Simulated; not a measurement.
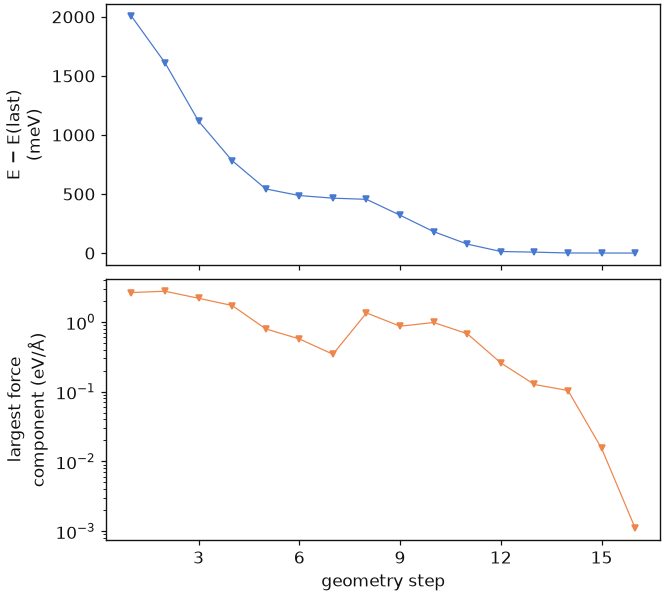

History of a geometry optimisation.

System: BFH$_{4}$N$_{2}$.
Method: RKS PBE0-D4/def2-TZVP.

> How did the optimisation end?

The optimisation met its thresholds at geometry 16, counting the start as the first. The energy fell by about 2000 meV from the first step to the last. The largest force on an atom goes from about 2.6 eV/Å at the start to 1.1 × 10⁻³ eV/Å at the end.

The PBE0-D4/def2-TZVP run behind this (8 atoms in its input) took 23 s (wall time) on 2 threads of Intel Xeon 6975P-C. The host was shared, and the program was a development build.
